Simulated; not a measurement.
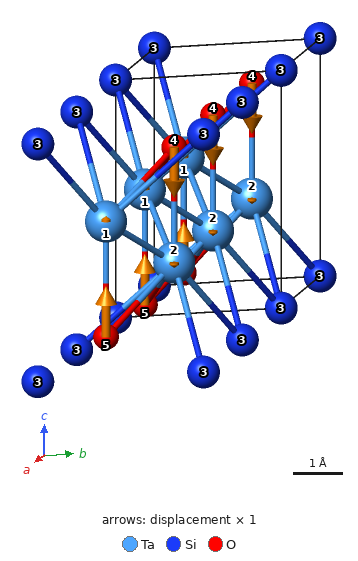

A relaxation of solid Ta$_{2}$SiO$_{2}$ (a generated structure, set up in P-3m1) (coarse preliminary run). The starting structure is drawn; orange arrows show the displacements (the part carried along by the change of the cell is left out), at their true length.

Style: ball-and-stick. Shown: the cell of the calculation, repeated 3 × 1 × 1 with one cell outlined, slightly off an axis.

Method: DFT PBE, scalar-relativistic, plane waves, PAW.

The input:
```yaml
crystal:
  lattice:
    - [3.56365462, 0.0, 0.0]
    - [-1.78182731, 3.08621543, 0.0]
    - [0.0, 0.0, 4.97759654]
  atoms:
    - { symbol: Ta, position: [0.66666667, 0.33333333, 0.61558289] }
    - { symbol: Ta, position: [0.33333333, 0.66666667, 0.38441711] }
    - { symbol: Si, position: [0.0, 0.0, 0.0] }
    - { symbol: O, position: [0.33333333, 0.66666667, 0.86955326] }
    - { symbol: O, position: [0.66666667, 0.33333333, 0.13044674] }
basis:
  ecutwfc: 420
kpoints:
  mp_grid: { grid: [6, 6, 4] }
hamiltonian:
  xc: pbe
scf:
  occupations: { method: gaussian, width: 0.1 }
  lower_state_search: "off"
output:
  forces: true
  stress: true
  eigenvalues: true
relax:
  adjacent_minimum: "off"
  f_tol: 0.04
  max_steps: 70
  cell: { stress_tol: 0.4 }
```

Run as
```bash
dft run input.yaml --threads 1 --pin off --max-ram 2048MiB --backend cpu --events-out ev --progress --plain --runs-dir out
```

### Atoms of which element are displaced furthest, and by how much?

Oxygen: up to 1.07 Å, against 0.11 Å for tantalum.

### Describe the change and its energy.

After 33 accepted moves (38 points after the start) the energy has fallen by 1830 meV per atom. Largest force component: 8.6 eV/Å at the start, 0.031 eV/Å at the end. Pressure: 53.02 GPa at the start and 0.20 GPa at the end. The line search rejected the trial step at point 19 of the run, counted from 0. The SCF was repeated 4 times at an unchanged geometry on a basis and grid sized afresh for the cell, which shifted the energy by 274 meV per atom at most. The largest moves relative to the cell, 1.07 Å, are those of O4 and O5. O5 goes along +c. By element the largest moves are O 1.07 Å, Ta 0.11 Å. Si stays in place. The volume changes by +30.7 %, with a = b 3.564 → 2.921 Å (−18.0 %), c 4.978 → 9.684 Å (+94.5 %). Some distances before and after: Ta1–O5 2.563 → 5.939 Å, Ta1–O5 (another image) 2.415 → 3.745 Å, Ta1–Si3 2.810 → 3.984 Å, Si3–O4 2.158 → 2.876 Å. Near contacts open: Ta1–Si3 (2.81 → 3.98 Å), Ta2–Si3 (2.81 → 3.98 Å). Among the angles between lasting bonds that change: Ta2–Ta1–Ta2 98.2° → 58.5°, Ta2–Ta1–O4 60.8° → 92.8°, Ta1–O4–Ta1 95.1° → 87.3°. The space group stays P-3m1 (No. 164).

Run time: the PBE cell relaxation behind this (5 atoms in its input) took 1.9 min of wall time on one thread of Arm Neoverse V1, with a peak memory of 0.36 GiB. The host was shared with other jobs. The program was a development build.
